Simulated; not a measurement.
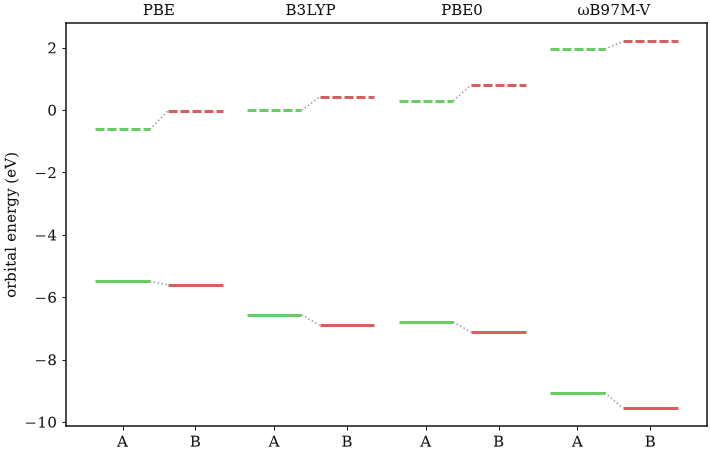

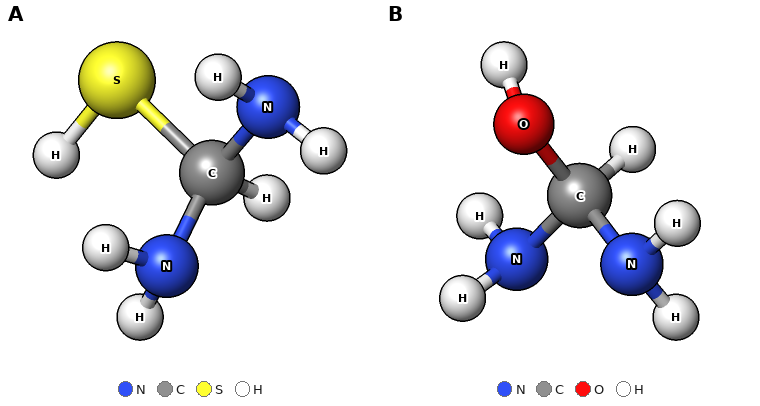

One change: A, CH₆N₂S (SMILES NC(N)S), becomes B, CH₆N₂O (SMILES NC(N)O). SH on C is replaced by OH. HOMO (solid) and LUMO (dashed) computed in def2-TZVPP at PBE0-D4/def2-TZVP geometries, both minima by their frequencies, gas phase. Empty levels above zero depend strongly on the basis.

What does the change do to HOMO and LUMO?

Answer. PBE: the HOMO falls by 0.12 eV, the LUMO rises by 0.60 eV, and the separation goes from 4.87 to 5.58 eV. B3LYP: the HOMO falls by 0.34 eV, the LUMO rises by 0.43 eV, and the separation goes from 6.55 to 7.32 eV. PBE0: the HOMO falls by 0.33 eV, the LUMO rises by 0.51 eV, and the separation goes from 7.09 to 7.93 eV. ωB97M-V: the HOMO falls by 0.50 eV, the LUMO rises by 0.25 eV, and the separation goes from 11.00 to 11.75 eV.

Do the functionals agree on the effect?

Answer. They agree on the direction for both levels; the HOMO shift lies between −0.50 and −0.12 eV and the LUMO shift between 0.25 and 0.60 eV, while the separations themselves differ by up to 6.2 eV between functionals.
